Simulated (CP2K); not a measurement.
# C2H4NOSi (SMILES C[SiH]N=C=O) at PM3

Aim: the vertical doublet–quartet gap of C2H4NOSi at PM3, from 2 runs. 

Program for the calculation: CP2K 2026.2.

3 further runs of the same task are left out: 3 set aside as unsound or not needed.

### 1 The molecule

The species is C2H4NOSi (9 atoms), meant as a doublet with charge 0. As SMILES, `C[SiH]N=C=O`. The shape is that of a PBE0-D4/def2-TZVP optimisation. This is one conformer, not always the lowest.

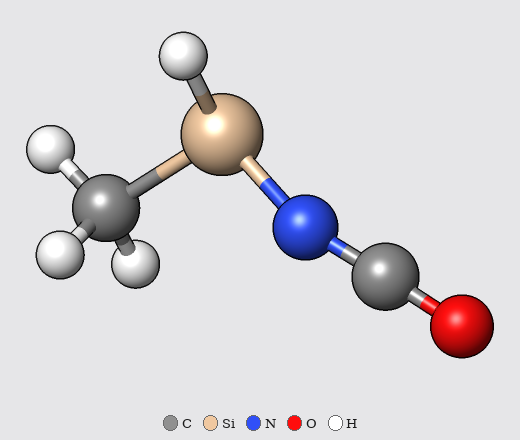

Viewed from a chosen angle; carbon grey, silicon light orange, nitrogen blue, oxygen red, hydrogen white.

### 2 The energy at PM3

qs.inp reads:

```
&FORCE_EVAL
 METHOD QS
 &DFT
  CHARGE 0
  MULTIPLICITY 2
  UKS T
  &QS
   METHOD PM3
   EPS_DEFAULT 1.0E-10
   &SE
    &COULOMB
     CUTOFF [angstrom] 50
     RC_RANGE [angstrom] 0
    &END COULOMB
    &EXCHANGE
     CUTOFF [angstrom] 50
     RC_RANGE [angstrom] 0
    &END EXCHANGE
   &END SE
  &END QS
  &POISSON
   PERIODIC NONE
   POISSON_SOLVER ANALYTIC
  &END POISSON
  &SCF
   SCF_GUESS ATOMIC
   EPS_SCF 1.0E-06
   MAX_SCF 80
   ADDED_MOS 8
   &DIAGONALIZATION
    ALGORITHM STANDARD
   &END DIAGONALIZATION
   &MIXING
    METHOD DIRECT_P_MIXING
    ALPHA 0.4
   &END MIXING
  &END SCF
  &PRINT
   &MOMENTS
    PERIODIC F
    REFERENCE COM
    MAX_MOMENT 1
   &END MOMENTS
   &MO ON
    ENERGIES T
    OCCUPATION_NUMBERS T
    NDIGITS 6
    &EACH
     QS_SCF 0
    &END EACH
    ADD_LAST NUMERIC
   &END MO
   &HIRSHFELD OFF
   &END HIRSHFELD
  &END PRINT
 &END DFT
 &SUBSYS
  &CELL
   ABC [angstrom] 12.3 15.1 13.7
   PERIODIC NONE
  &END CELL
  &COORD
   UNIT bohr
   C     -0.4361488     1.7697285     2.3305992
   Si    -0.0360938     1.3555005    -1.1468748
   N      0.2777897    -1.7975075    -1.8266093
   C     -0.0523454    -3.8215931    -2.7697716
   O     -0.3290013    -5.8224352    -3.6488722
   H      1.1810788     0.9648942     3.3361225
   H     -2.1506973     0.8363928     2.9963497
   H     -0.5635163     3.7768066     2.7956608
   H      2.2761751     2.6507188    -2.0985409
  &END COORD
  &TOPOLOGY
   &CENTER_COORDINATES
   &END CENTER_COORDINATES
  &END TOPOLOGY
 &END SUBSYS
&END FORCE_EVAL

&GLOBAL
 PROJECT qs
 RUN_TYPE ENERGY
 PRINT_LEVEL MEDIUM
&END GLOBAL
```

Launch:

```bash
OMP_NUM_THREADS=1 cp2k.psmp qs.inp > qs.out
```

Standard output:

```text
CP2K| version string:                                       CP2K version 2026.2
[...]
 GLOBAL| Method name                                                        CP2K
[...]
 GLOBAL| Run type                                                         ENERGY
[...]
                             - Atoms:                                          9
[...]
                             - Spherical basis functions:                     24
[...]
 Number of electrons:                                                         14
[...]
     1 P_Mix/Diag. 0.40E+00    0.0     0.40705239       -23.6997338855 -2.37E+01
[...]
    22 DIIS/Diag.  0.21E-06    0.0     0.00000063       -30.3776814984 -4.87E-12
  *** SCF run converged in    22 steps ***
  Core-core repulsion energy [eV]:                           1590.58940275974783
  Core Hamiltonian energy [eV]:                             -1301.66306045547049
  Two-electron integral energy [eV]:                        -2231.09018845627224
  Electronic energy [eV]:                                   -2417.20815468360661
  Total energy [eV]:                                         -826.61875192385855
  Atomic reference energy [eV]:                               825.53882264965489
  Heat of formation [kcal/mol]:                               -24.90376265596186
[...]
 SE_DIPOLE| Moment [Debye]         -0.13286732      -2.40845644      -1.50655586
 SE_DIPOLE| Derivative [a.u.]       0.00000000       0.00000000       0.00000000
 ENERGY| Total FORCE_EVAL ( QS ) energy [hartree]            -30.377681498351784
[...]
```

It took 0.3 s on 1 thread of Arm Neoverse V1, shared host.

### 3 The quartet, same level

mol.inp reads:

```
&GLOBAL
 PROJECT mol
 RUN_TYPE ENERGY
 PRINT_LEVEL MEDIUM
&END GLOBAL
&FORCE_EVAL
 METHOD QUICKSTEP
 &DFT
  CHARGE 0
  MULTIPLICITY 4
  UKS T
  # Quickstep
  &QS
   METHOD PM3
   EPS_DEFAULT 1.0E-10
   &SE
    &COULOMB
     CUTOFF [angstrom] 50
     RC_RANGE [angstrom] 0
    &END COULOMB
    &EXCHANGE
     CUTOFF [angstrom] 50
     RC_RANGE [angstrom] 0
    &END EXCHANGE
   &END SE
  &END QS
  &POISSON
   PERIODIC NONE
   POISSON_SOLVER ANALYTIC
  &END POISSON
  # self-consistent field
  &SCF
   SCF_GUESS ATOMIC
   EPS_SCF 1.0E-06
   MAX_SCF 80
   ADDED_MOS 8
   &DIAGONALIZATION
    ALGORITHM STANDARD
   &END DIAGONALIZATION
   &MIXING
    METHOD DIRECT_P_MIXING
    ALPHA 0.4
   &END MIXING
  &END SCF
  &PRINT
   &MOMENTS
    PERIODIC F
    REFERENCE COM
    MAX_MOMENT 1
   &END MOMENTS
   &MO ON
    ENERGIES T
    OCCUPATION_NUMBERS T
    NDIGITS 6
    &EACH
     QS_SCF 0
    &END EACH
    ADD_LAST NUMERIC
   &END MO
   &HIRSHFELD OFF
   &END HIRSHFELD
  &END PRINT
 &END DFT
 # structure
 &SUBSYS
  # vacuum box
  &CELL
   ABC [angstrom] 12.3 15.1 13.7
   PERIODIC NONE
  &END CELL
  &COORD
   UNIT bohr
   C     -0.4361488     1.7697285     2.3305992
   Si    -0.0360938     1.3555005    -1.1468748
   N      0.2777897    -1.7975075    -1.8266093
   C     -0.0523454    -3.8215931    -2.7697716
   O     -0.3290013    -5.8224352    -3.6488722
   H      1.1810788     0.9648942     3.3361225
   H     -2.1506973     0.8363928     2.9963497
   H     -0.5635163     3.7768066     2.7956608
   H      2.2761751     2.6507188    -2.0985409
  &END COORD
  &TOPOLOGY
   &CENTER_COORDINATES
   &END CENTER_COORDINATES
  &END TOPOLOGY
 &END SUBSYS
&END FORCE_EVAL
```

Launch:

```bash
OMP_NUM_THREADS=1 cp2k.psmp mol.inp > mol.out
```

Standard output:

```text
CP2K| version string:                                       CP2K version 2026.2
[...]
 GLOBAL| Method name                                                        CP2K
[...]
 GLOBAL| Run type                                                         ENERGY
[...]
                             - Atoms:                                          9
[...]
                             - Spherical basis functions:                     24
[...]
 Number of electrons:                                                         15
[...]
     1 P_Mix/Diag. 0.40E+00    0.0     0.41908056       -23.6997338855 -2.37E+01
[...]
    41 DIIS/Diag.  0.66E-06    0.0     0.00000020       -30.2694883864 -5.83E-12
  *** SCF run converged in    41 steps ***
  Core-core repulsion energy [eV]:                           1590.58940275974783
  Core Hamiltonian energy [eV]:                             -1282.77272823187445
  Two-electron integral energy [eV]:                        -2262.98268430127337
  Electronic energy [eV]:                                   -2414.26407038251136
  Total energy [eV]:                                         -823.67466762276342
  Atomic reference energy [eV]:                               825.53882264965489
  Heat of formation [kcal/mol]:                                42.98843956967282
[...]
 SE_DIPOLE| Moment [Debye]          0.09075191       0.98369387      -0.14496548
 SE_DIPOLE| Derivative [a.u.]       0.00000000       0.00000000       0.00000000
 ENERGY| Total FORCE_EVAL ( QS ) energy [hartree]            -30.269488386358113
[...]
```

It took 0.36 s on 1 thread of Arm Neoverse V1, shared host.

### 4 What came out

At PM3:

| quantity | value |
| --- | --- |
| doublet: total energy | -30.37768 Eh |
| doublet: dipole moment | 2.84 D |
| doublet: HOMO energy (highest over α and β) | -7.86 eV |
| doublet: LUMO energy (lowest over α and β) | -1.77 eV |
| doublet: heat of formation | -24.9 kcal/mol |
| quartet: total energy | -30.26949 Eh |
| quartet: dipole moment | 1.00 D |
| quartet: HOMO energy (highest over α and β) | -6.61 eV |
| quartet: LUMO energy (lowest over α and β) | -3.03 eV |
| quartet: heat of formation | 43.0 kcal/mol |
| vertical energy of the quartet above the doublet | 2.944 eV |

In words: At this shape the quartet lies 2.94 eV (68 kcal/mol) above the doublet.
